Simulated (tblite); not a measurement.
**Geometry relaxation of C5H7NO3Si (part 1 of 2)**

C5H7NO3Si, computed with GFN2-xTB geometry optimisation, gas phase (tblite 0.8.0).

It belongs to a series of runs on one base structure; here: H on Si replaced by NHCHO.

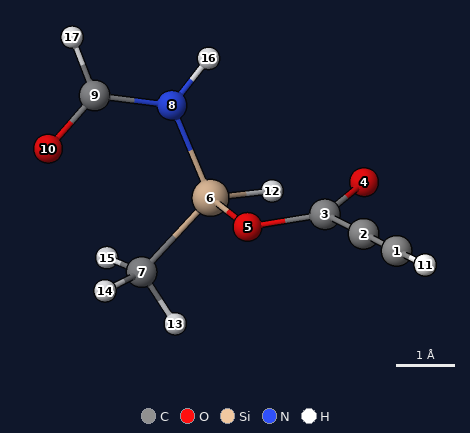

Fig. 1: The input geometry (ball-and-stick view, seen at a tilt; atoms are numbered from 1 in the order of the input).

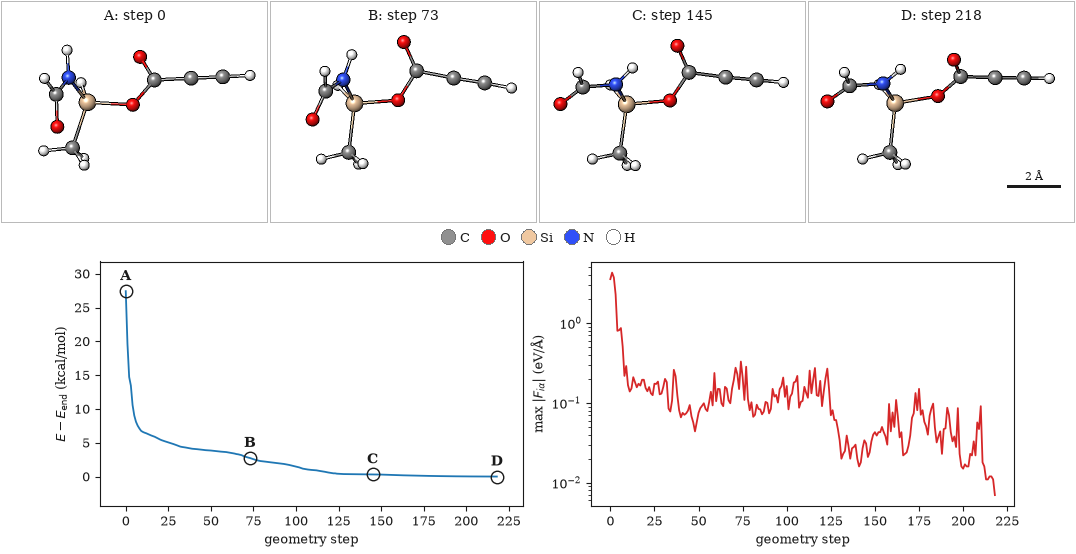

Fig. 2: Frames of the relaxation (ball-and-stick view, seen at a tilt) above the curves, on which the letters mark them (steps are counted from 0).

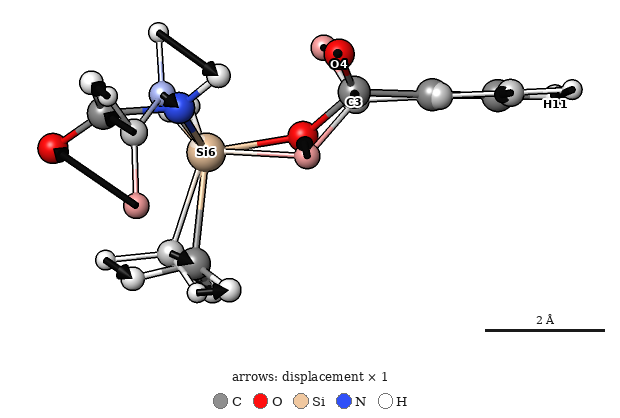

Fig. 3: Start (faint) and end (solid) with the displacements as black arrows, at true length (ball-and-stick view, seen at a tilt). The two geometries are laid on each other by the best rigid fit. The atom that moves furthest after the best rigid fit is O4 (2.43 Å). Largest moves by element: O 2.43 Å, H 1.49 Å, C 0.85 Å, N 0.39 Å, Si 0.06 Å. Distances before and after: O5–Si6 1.766 → 1.668 Å, C3–O4 1.276 → 1.205 Å, C3–O5 1.392 → 1.321 Å, N8–C9 1.417 → 1.346 Å. Among the angles that change: C3–O5–Si6 117.1° → 131.7°, C2–C3–O5 124.4° → 111.9°, O5–Si6–H12 110.6° → 103.4°. After 218 geometry steps the energy has fallen by 27.4 kcal/mol. The largest force component goes from 3.6 to 0.007 eV/Å. (Atoms are counted from 1 in the order of the input.)

The input and output of the run follow.

## Input
```
{"job": {"kind": "relax", "xc": "GFN2-xTB", "basis": "xTB"}, "charge": 0, "multiplicity": 1}
C      4.394000     0.385400     0.835100
C      3.298800     0.350900     0.311100
C      2.021600     0.304000    -0.297800
O      1.906700     0.836400    -1.451800
O      0.892200    -0.264600     0.284500
Si    -0.607500    -0.212000    -0.646900
C     -1.432900    -1.820200    -0.337100
N     -1.487700     1.222800    -0.091600
C     -2.405900     1.139400     0.984000
O     -2.668400     0.095500     1.626700
H      5.336900     0.425900     1.290600
H     -0.322500    -0.023000    -2.081100
H     -0.830000    -2.592300    -0.851000
H     -1.381500    -2.129700     0.744600
H     -2.466400    -1.882300    -0.730000
H     -1.309600     2.128500    -0.601400
H     -2.945200     2.047300     1.301200
```

The first line tells a small driver script what to run in tblite; the rest is the geometry in Å.

Launched with:
```bash
OMP_NUM_THREADS=1 python <driver script> task.json out
```

## What the program printed
```
step      E/eV     max force
  0    -845.91919    4.596
  1    -846.25644    4.472
  2    -846.46970    4.078
  3    -846.52454    2.607
  4    -846.64937    0.902
  5    -846.71666    1.031
  6    -846.75664    1.178
  7    -846.78170    0.554
  8    -846.79959    0.281
  9    -846.81481    0.308
 10    -846.82170    0.209
 11    -846.82660    0.158
 12    -846.83038    0.200
 13    -846.83519    0.262
 14    -846.84025    0.219
 15    -846.84488    0.161
 16    -846.84877    0.180
 17    -846.85291    0.179
 18    -846.85810    0.221
 19    -846.86406    0.214
 20    -846.86977    0.188
 21    -846.87456    0.171
 22    -846.87849    0.190
 23    -846.88211    0.156
 24    -846.88548    0.151
 25    -846.88864    0.191
 26    -846.89208    0.188
 27    -846.89587    0.189
 28    -846.89962    0.157
 29    -846.90337    0.180
 30    -846.90756    0.194
 31    -846.91212    0.224
 32    -846.91593    0.187
 33    -846.91819    0.098
 34    -846.91972    0.098
 35    -846.92152    0.136
 36    -846.92352    0.293
 37    -846.92540    0.240
 38    -846.92786    0.128
 39    -846.92972    0.086
 40    -846.93053    0.078
 41    -846.93180    0.087
 42    -846.93269    0.075
 43    -846.93372    0.081
 44    -846.93488    0.097
 45    -846.93639    0.099
 46    -846.93791    0.082
 47    -846.93901    0.066
 48    -846.93967    0.056
 49    -846.94028    0.062
 50    -846.94117    0.086
 51    -846.94243    0.098
 52    -846.94396    0.112
 53    -846.94545    0.112
 54    -846.94670    0.109
 55    -846.94763    0.093
 56    -846.94842    0.103
 57    -846.94926    0.138
 58    -846.95031    0.114
 59    -846.95103    0.266
 60    -846.95285    0.107
 61    -846.95487    0.155
 62    -846.95699    0.150
 63    -846.95881    0.115
 64    -846.96089    0.134
 65    -846.96384    0.175
 66    -846.96537    0.204
 67    -846.96841    0.159
 68    -846.97079    0.111
 69    -846.97584    0.189
 70    -846.98009    0.254
 71    -846.98340    0.289
 72    -846.98658    0.297
 73    -846.98921    0.153
 74    -846.99263    0.361
 75    -846.99677    0.243
 76    -847.00036    0.139
 77    -847.00354    0.291
 78    -847.00609    0.139
 79    -847.00850    0.087
 80    -847.00965    0.112
 81    -847.01089    0.085
 82    -847.01243    0.087
 83    -847.01406    0.132
 84    -847.01521    0.113
 85    -847.01666    0.097
 86    -847.01817    0.099
 87    -847.01950    0.078
 88    -847.02065    0.113
 89    -847.02194    0.123
 90    -847.02338    0.106
 91    -847.02476    0.101
 92    -847.02606    0.155
 93    -847.02741    0.133
 94    -847.02946    0.163
 95    -847.03119    0.138
 96    -847.03361    0.173
 97    -847.03642    0.175
 98    -847.03944    0.226
 99    -847.04235    0.147
100    -847.04440    0.220
101    -847.04693    0.110
102    -847.04969    0.123
103    -847.05347    0.146
104    -847.05743    0.233
105    -847.05949    0.210
106    -847.06139    0.291
107    -847.06305    0.119
108    -847.06444    0.122
109    -847.06557    0.116
110    -847.06634    0.182
111    -847.06718    0.147
112    -847.06818    0.149
113    -847.07047    0.295
114    -847.07220    0.174
115    -847.07377    0.224
116    -847.07473    0.348
117    -847.07762    0.164
118    -847.07990    0.139
119    -847.08213    0.259
120    -847.08362    0.129
121    -847.08557    0.160
122    -847.08747    0.226
123    -847.08749    0.323
124    -847.08966    0.204
125    -847.09043    0.083
126    -847.09125    0.108
127    -847.09188    0.082
128    -847.09216    0.062
129    -847.09235    0.055
130    -847.09260    0.042
131    -847.09276    0.022
132    -847.09288    0.024
133    -847.09300    0.032
134    -847.09316    0.044
135    -847.09336    0.034
136    -847.09353    0.027
137    -847.09363    0.031
138    -847.09370    0.034
139    -847.09379    0.037
140    -847.09390    0.029
141    -847.09401    0.018
142    -847.09410    0.022
143    -847.09420    0.029
144    -847.09433    0.035
145    -847.09448    0.034
146    -847.09462    0.026
147    -847.09475    0.026
148    -847.09490    0.035
149    -847.09511    0.044
150    -847.09543    0.049
151    -847.09584    0.045
152    -847.09626    0.053
153    -847.09665    0.061
154    -847.09703    0.061
155    -847.09747    0.052
156    -847.09789    0.043
157    -847.09819    0.040
158    -847.09835    0.112
159    -847.09858    0.060
160    -847.09884    0.085
161    -847.09948    0.056
162    -847.09983    0.113
163    -847.10020    0.070
164    -847.10041    0.043
165    -847.10051    0.053
166    -847.10059    0.030
167    -847.10068    0.028
168    -847.10080    0.033
169    -847.10091    0.037
170    -847.10107    0.049
171    -847.10131    0.071
172    -847.10171    0.079
173    -847.10219    0.138
174    -847.10269    0.084
175    -847.10310    0.154
176    -847.10343    0.076
177    -847.10368    0.082
178    -847.10400    0.064
179    -847.10429    0.052
180    -847.10456    0.049
181    -847.10474    0.070
182    -847.10485    0.094
183    -847.10497    0.100
184    -847.10518    0.066
185    -847.10532    0.033
186    -847.10554    0.040
187    -847.10569    0.045
188    -847.10579    0.025
189    -847.10592    0.052
190    -847.10602    0.055
191    -847.10613    0.091
192    -847.10627    0.074
193    -847.10646    0.049
194    -847.10659    0.042
195    -847.10676    0.053
196    -847.10691    0.030
197    -847.10701    0.102
198    -847.10717    0.026
199    -847.10725    0.021
200    -847.10732    0.016
201    -847.10734    0.018
202    -847.10738    0.018
203    -847.10741    0.017
204    -847.10746    0.024
205    -847.10754    0.023
206    -847.10767    0.036
207    -847.10781    0.026
208    -847.10793    0.060
209    -847.10800    0.053
210    -847.10789    0.107
211    -847.10808    0.020
212    -847.10810    0.017
213    -847.10812    0.011
214    -847.10812    0.012
215    -847.10813    0.013
216    -847.10814    0.013
217    -847.10814    0.012
218    -847.10815    0.008
```

## Trajectory as extended XYZ (Å, eV, eV/Å), 13 of the 219 frames kept, from step=0 to step=218
```
17
Properties=species:S:1:pos:R:3:forces:R:3 step=0 energy=-845.91919
C     4.3940    0.3854    0.8351   -1.3910  -0.0520  -0.6070
C     3.2988    0.3509    0.3111    0.8820  -0.4840   1.3730
C     2.0216    0.3040   -0.2978   -2.7220   1.1260  -3.5280
O     1.9067    0.8364   -1.4518    0.4360  -1.5410   3.5560
O     0.8922   -0.2646    0.2845    1.5280   1.0410  -1.5260
Si   -0.6075   -0.2120   -0.6469    1.3340   1.2200   0.2300
C    -1.4329   -1.8202   -0.3371   -0.1320  -1.9420   0.7560
N    -1.4877    1.2228   -0.0916   -1.0600   0.3750   1.0780
C    -2.4059    1.1394    0.9840    0.3160  -2.3690   0.4520
O    -2.6684    0.0955    1.6267    1.1550   2.7880  -2.2360
H     5.3369    0.4259    1.2906    0.1240   0.0470  -0.0470
H    -0.3225   -0.0230   -2.0811   -0.1720   0.0730   0.3720
H    -0.8300   -2.5923   -0.8510   -0.4240   0.1980   0.0730
H    -1.3815   -2.1297    0.7446   -0.4510   0.4610  -1.0410
H    -2.4664   -1.8823   -0.7300    0.7390   0.1080   0.5120
H    -1.3096    2.1285   -0.6014   -0.5770  -1.2550   1.1340
H    -2.9452    2.0473    1.3012    0.4160   0.2050  -0.5530
17
Properties=species:S:1:pos:R:3:forces:R:3 step=18 energy=-846.85810
C     4.2944    0.3461    0.8656    0.0440   0.0040   0.0270
C     3.1940    0.2882    0.3876   -0.0220   0.0580  -0.1140
C     1.9941    0.3836   -0.4109    0.0300   0.0660  -0.1020
O     1.9983    0.9565   -1.4719    0.0320  -0.0200   0.1380
O     0.9233   -0.1985    0.1069   -0.0140  -0.0670  -0.0920
Si   -0.5615   -0.2223   -0.6615   -0.0220   0.1190   0.1410
C    -1.3598   -1.8890   -0.2962    0.0150   0.0260  -0.0310
N    -1.4607    1.1603   -0.0257   -0.0260  -0.0130  -0.0380
C    -2.3717    1.1149    0.9762    0.0520   0.0350  -0.0690
O    -2.6381    0.1286    1.6090   -0.0370   0.1200  -0.0220
H     5.2490    0.3810    1.3099   -0.1190  -0.0610   0.0400
H    -0.4329    0.0971   -2.0817   -0.0380  -0.0650   0.0590
H    -0.8578   -2.7043   -0.8033    0.0730  -0.0350  -0.0940
H    -1.3966   -2.1351    0.7586    0.0230   0.1350   0.0760
H    -2.3808   -1.8494   -0.6559   -0.0710  -0.0650   0.0210
H    -1.3360    2.0558   -0.4777   -0.0200  -0.0400   0.0690
H    -2.8643    2.0984    1.1599    0.1030  -0.1950  -0.0110
17
Properties=species:S:1:pos:R:3:forces:R:3 step=36 energy=-846.92352
C     4.1404    0.2440    0.9491    0.1670  -0.0220   0.1280
C     3.1728    0.3217    0.2471   -0.2600   0.0190  -0.1330
C     2.0014    0.5008   -0.5793    0.0270  -0.0060   0.0280
O     1.9525    1.2626   -1.5057   -0.0140   0.0870  -0.0620
O     0.9876   -0.2613   -0.1882   -0.0300  -0.0470   0.1010
Si   -0.5769   -0.2371   -0.7464   -0.0320   0.2060   0.0750
C    -1.2891   -1.8930   -0.2272    0.0120   0.0390  -0.0190
N    -1.3976    1.1429   -0.0065   -0.0510   0.0020  -0.0200
C    -2.3351    1.1070    0.9746    0.0270   0.0390  -0.0640
O    -2.6797    0.1267    1.5766    0.0280   0.0220  -0.0600
H     4.9868    0.1647    1.5664    0.0260  -0.0170  -0.0050
H    -0.6097    0.0442   -2.1765   -0.0200   0.0170  -0.0340
H    -0.7597   -2.7117   -0.6997    0.0240  -0.0980   0.0170
H    -1.2578   -2.0204    0.8475    0.0600  -0.0380   0.0860
H    -2.3290   -1.9449   -0.5182   -0.0980  -0.0320  -0.0430
H    -1.2356    2.0591   -0.4032    0.0440  -0.0780   0.0190
H    -2.7783    2.1067    1.1785    0.0910  -0.0920  -0.0150
```

Time and hardware: the GFN2-xTB geometry optimisation behind this (17 atoms in its input) took 3.2 s on one thread of Arm Neoverse N1, with a peak memory of 0.18 GiB. The host was shared with other jobs, which can slow a run.
